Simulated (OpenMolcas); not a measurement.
## C4N5Re (charge −1): single-point calculation (part 1 of 4)

System: C4N5Re, charge −1, multiplicity 4, SMILES N#[C][Re-](#[N])([C]#N)([C]#N)[C]#N.
Method: NEVPT2/ANO-RCC-VDZ, DKH2 (OpenMolcas 26.06).

The geometry is that of the parent species in another charge or spin state. The geometry comes from this level: GFN2-xTB.

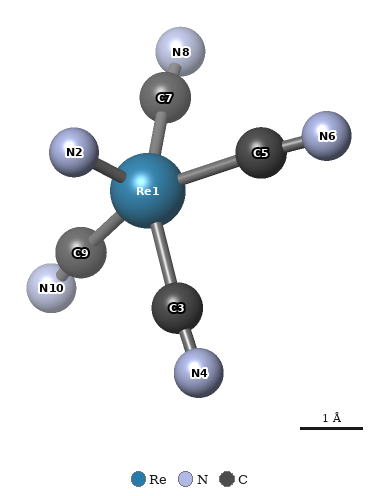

*The structure as given in the input (ball-and-stick view, seen at a tilt; atoms are numbered from 1 in the order of the input). Sticks mark near contacts.*

Bond lengths as drawn: C–N 1.15 Å, C–Re 2.10 Å and N–Re 1.73 Å.

Input file
```
* C4N5Re NEVPT2
&GATEWAY
XBAS
Re.ANO-RCC-VDZ
N.ANO-RCC-VDZ
C.ANO-RCC-VDZ
End of Basis
ZMAT
Re1
N2 1 1.733734
C3 1 2.095839 2 105.22053
N4 3 1.14882 2 153.43005 1 -179.98149
C5 1 2.09617 2 105.06642 3 -89.94144
N6 5 1.149037 3 131.09144 4 -0.34694
C7 1 2.096 2 105.21558 5 -90.0151
N8 7 1.148943 5 131.06195 6 0.34496
C9 1 2.09601 2 105.05641 5 179.97922
N10 9 1.149195 7 131.08525 8 -0.26909
End of ZMAT
RICD
&SEWARD
Relativistic=R02E00
&RASSCF
FileOrb=$CurrDir/step2.RasOrb
Spin=4
Nactel=5 0 0
Inactive=65
Ras2=7
OrbListing=Few
OrbAppear=Compact
&CASPT2
SC-NEVPT2
```

Launch command:
```bash
export MOLCAS_MEM=1860
pymolcas step8.input > step8.log
```

Log
```
--- Start Module: gateway ---

                                              &GATEWAY

                       available to each process: 1.9 GB of memory, 1 thread

++    Symmetry information:
      ---------------------

                    Character Table for C1

                             E
                    a        1  x, y, xy, Rz, z, xz, Ry, yz, Rx, I
--

++    Basis set information:
      ----------------------

      Basis set label: RE.ANO-RCC...7S6P4D2F.

      Electronic valence basis set:
      ------------------
      Associated Effective Charge  75.000000 au
      Associated Actual Charge     75.000000 au
      Nuclear Model: Point charge

      Shell  nPrim  nBasis  Cartesian Spherical Contaminant
         s      24       7        X
         p      21       6        X
         d      15       4                 X
         f      11       2                 X

      Basis set label: N.ANO-RCC...3S2P.

      Electronic valence basis set:
      ------------------
      Associated Effective Charge   7.000000 au
      Associated Actual Charge      7.000000 au
      Nuclear Model: Point charge

      Shell  nPrim  nBasis  Cartesian Spherical Contaminant
         s      14       3        X
         p       9       2        X

      Basis set label: C.ANO-RCC...3S2P.

      Electronic valence basis set:
      ------------------
      Associated Effective Charge   6.000000 au
      Associated Actual Charge      6.000000 au
      Nuclear Model: Point charge

      Shell  nPrim  nBasis  Cartesian Spherical Contaminant
         s      14       3        X
         p       9       2        X

      Basis set label: N.ANO-RCC...3S2P.

      Electronic valence basis set:
      ------------------
      Associated Effective Charge   7.000000 au
      Associated Actual Charge      7.000000 au
      Nuclear Model: Point charge

      Shell  nPrim  nBasis  Cartesian Spherical Contaminant
         s      14       3        X
         p       9       2        X

      Basis set label: C.ANO-RCC...3S2P.

      Electronic valence basis set:
      ------------------
      Associated Effective Charge   6.000000 au
      Associated Actual Charge      6.000000 au
      Nuclear Model: Point charge

      Shell  nPrim  nBasis  Cartesian Spherical Contaminant
         s      14       3        X
         p       9       2        X

      Basis set label: N.ANO-RCC...3S2P.

      Electronic valence basis set:
      ------------------
      Associated Effective Charge   7.000000 au
      Associated Actual Charge      7.000000 au
      Nuclear Model: Point charge

      Shell  nPrim  nBasis  Cartesian Spherical Contaminant
         s      14       3        X
         p       9       2        X

      Basis set label: C.ANO-RCC...3S2P.

      Electronic valence basis set:
      ------------------
      Associated Effective Charge   6.000000 au
      Associated Actual Charge      6.000000 au
      Nuclear Model: Point charge

      Shell  nPrim  nBasis  Cartesian Spherical Contaminant
         s      14       3        X
         p       9       2        X

      Basis set label: N.ANO-RCC...3S2P.

      Electronic valence basis set:
      ------------------
      Associated Effective Charge   7.000000 au
      Associated Actual Charge      7.000000 au
      Nuclear Model: Point charge

      Shell  nPrim  nBasis  Cartesian Spherical Contaminant
         s      14       3        X
         p       9       2        X

      Basis set label: C.ANO-RCC...3S2P.

      Electronic valence basis set:
      ------------------
      Associated Effective Charge   6.000000 au
      Associated Actual Charge      6.000000 au
      Nuclear Model: Point charge

      Shell  nPrim  nBasis  Cartesian Spherical Contaminant
         s      14       3        X
         p       9       2        X

      Basis set label: N.ANO-RCC...3S2P.

      Electronic valence basis set:
      ------------------
      Associated Effective Charge   7.000000 au
      Associated Actual Charge      7.000000 au
      Nuclear Model: Point charge

      Shell  nPrim  nBasis  Cartesian Spherical Contaminant
         s      14       3        X
         p       9       2        X
--

++    Molecular structure info:
      -------------------------

                    ************************************************
                    **** Cartesian Coordinates / bohr, angstrom ****
                    ************************************************

     Center  Label                x              y              z                     x              y              z
        1      RE1              0.000000       0.000000       0.000000              0.000000       0.000000       0.000000
        2      N2               0.000000       0.000000       3.276282              0.000000       0.000000       1.733734
        3      C3               3.821635       0.000000      -1.039786              2.022322       0.000000      -0.550231
        4      N4               5.835827      -0.000314      -1.849771              3.088187      -0.000166      -0.978857
        5      C5               0.003909       3.825020      -1.029666              0.002069       2.024113      -0.544876
        6      N6               0.005943       5.845539      -1.824854              0.003145       3.093326      -0.965671
        7      C7              -3.822017       0.002899      -1.039536             -2.022524       0.001534      -0.550099
        8      N8              -5.836600       0.003622      -1.849174             -3.088595       0.001916      -0.978540
        9      C9              -0.002522      -3.824909      -1.028919             -0.001335      -2.024055      -0.544480
       10      N10             -0.004396      -5.845135      -1.825666             -0.002326      -3.093112      -0.966101

                    ***************************************
                    *    InterNuclear Distances / bohr    *
                    ***************************************

               1 RE1           2 N2            3 C3            4 N4            5 C5            6 N6
    1 RE1      0.000000
    2 N2       3.276282        0.000000
    3 C3       3.960562        5.764837        0.000000
    4 N4       6.121971        7.767451        2.170955        0.000000
    5 C5       3.961187        5.759512        5.404249        7.022608        0.000000
    6 N6       6.123762        7.758348        7.024682        8.256038        2.171365        0.000000
    7 C7       3.960866        5.764903        7.643653        9.691773        5.407996        7.028972
    8 N8       6.122528        7.767638        9.692090       11.672428        7.027533        8.262197
    9 C9       3.960885        5.758879        5.408717        7.027635        7.649932        9.703152
   10 N10      6.123617        7.758576        7.030059        8.262610        9.702865       11.690679

               7 C7            8 N8            9 C9           10 N10
    7 C7       0.000000
    8 N8       2.171188        0.000000
    9 C9       5.407474        7.026160        0.000000
   10 N10      7.027925        8.259728        2.171664        0.000000

                    *******************************************
                    *    InterNuclear Distances / angstrom    *
                    *******************************************

               1 RE1           2 N2            3 C3            4 N4            5 C5            6 N6
    1 RE1      0.000000
    2 N2       1.733734        0.000000
    3 C3       2.095839        3.050620        0.000000
    4 N4       3.239608        4.110358        1.148820        0.000000
    5 C5       2.096170        3.047803        2.859806        3.716204        0.000000
    6 N6       3.240555        4.105541        3.717302        4.368907        1.149037        0.000000
    7 C7       2.096000        3.050655        4.044847        5.128665        2.861788        3.719572
    8 N8       3.239902        4.110457        5.128833        6.176783        3.718810        4.372166
    9 C9       2.096010        3.047468        2.862170        3.718864        4.048170        5.134687
   10 N10      3.240478        4.105662        3.720147        4.372385        5.134535        6.186441

               7 C7            8 N8            9 C9           10 N10
    7 C7       0.000000
    8 N8       1.148943        0.000000
    9 C9       2.861512        3.718084        0.000000
   10 N10      3.719018        4.370860        1.149195        0.000000
--

            Nuclear Potential Energy           1222.74117758 au

--- Stop Module: gateway /rc=_RC_ALL_IS_WELL_ ---
--- Module gateway spent 22 seconds ---

--- Start Module: seward ---

                                              &SEWARD

                       available to each process: 1.9 GB of memory, 1 thread

               SEWARD will generate:
                  Multipole Moment integrals up to order  2
                  Kinetic Energy integrals
                  Nuclear Attraction integrals (point charge)
                  One-Electron Hamiltonian integrals
                  Velocity integrals
                  Relativistic Douglas-Kroll-Hess integrals:
                    - Parametrization         : EXP
                    - DKH order of Hamiltonian: 2
                    - DKH order of Properties : 0
                         - multipole moment operators
                         - electric potential operators
                         - contact operators
                  Orbital angular momentum around (  0.0001   0.0003  -0.3498 )
                  Velocity quadrupole around (  0.0001   0.0003  -0.3498 )
                  Atomic mean-field integrals
                  RI decomposed two-electron repulsion integrals stored Cholesky style
                   - acCD auxiliary basis
                   - CD Threshold:   1.00E-04

                   Integrals are discarded if absolute value <: 1.00E-14
                   Integral cutoff threshold is set to       <: 1.00E-16

            Nuclear Potential Energy           1222.74117758 au

      Basis set specifications :
      Symmetry species         a
      Basis functions          140

--- Stop Module: seward /rc=_RC_ALL_IS_WELL_ ---
--- Module seward spent 10 seconds ---

--- Start Module: rasscf ---

                                              &RASSCF

                       available to each process: 1.9 GB of memory, 1 thread

      Header of the ONEINT file:
      --------------------------

      OrdInt status: non-squared

      Cartesian coordinates in angstrom:
      -----------------------------------------------------
      No.  Label        X            Y            Z
      -----------------------------------------------------
       1   RE1        0.00000000   0.00000000   0.00000000
       2   N2         0.00000000   0.00000000   1.73373400
       3   C3         2.02232218   0.00000000  -0.55023097
       4   N4         3.08818686  -0.00016601  -0.97885650
       5   C5         0.00206878   2.02411340  -0.54487553
       6   N6         0.00314509   3.09332609  -0.96567131
       7   C7        -2.02252448   0.00153413  -0.55009851
       8   N8        -3.08859546   0.00191642  -0.97854050
       9   C9        -0.00133463  -2.02405467  -0.54448033
      10   N10       -0.00232637  -3.09311224  -0.96610111
      -----------------------------------------------------
      Nuclear repulsion energy = 1222.74117758

++    Wave function specifications:
      -----------------------------

      Number of closed shell electrons         130
      Number of electrons in active shells       5
      Max number of holes in RAS1 space          0
      Max nr of electrons in RAS3 space          0
      Number of inactive orbitals               65
      Number of active orbitals                  7
      Number of secondary orbitals              68
      Spin quantum number                      1.5
      State symmetry                             1
--

++    Orbital specifications:
      -----------------------

      Symmetry species                           1
                                                 a
      Frozen orbitals                            0
      Inactive orbitals                         65
      Active orbitals                            7
      RAS1 orbitals                              0
      RAS2 orbitals                              7
      RAS3 orbitals                              0
      Secondary orbitals                        68
      Deleted orbitals                           0
      Number of basis functions                140
--

++    CI expansion specifications:
      ----------------------------

      Number of CSFs                           224
      Number of determinants                   245
      Number of root(s) required                 1
      Root chosen for geometry opt.              1
      CI root used                               1

      highest root included in the CI            1
      max. size of the explicit Hamiltonian    200
--

++    Optimization specifications:
      ----------------------------

      RASSCF algorithm: LK RI/DF
      Maximum number of macro iterations       200
      Maximum number of SX iterations          100
      Threshold for RASSCF energy            1.000E-08
      Threshold for max MO rotation          1.000E-01
      Threshold for max BLB element          1.000E-04
      Level shift parameter                  5.000E-01
      Make Quasi-Newton update
--

      The MO-coefficients are taken from the file:
      step2.RasOrb
      Title: RASSCF average (pseudo-natural) orbitals

      Total molecular charge   -1.00

      ************************************************************************************************************************
      *                                            Wave function control section                                             *
      ************************************************************************************************************************

                                         RASSCF iterations: Energy and convergence statistics
                                         ----------------------------------------------------
```

Time and hardware: the OpenMolcas run behind this (10 atoms in its input) took 89 s (wall time) on one thread of Arm Neoverse V1. The host was shared, so the time is rough.
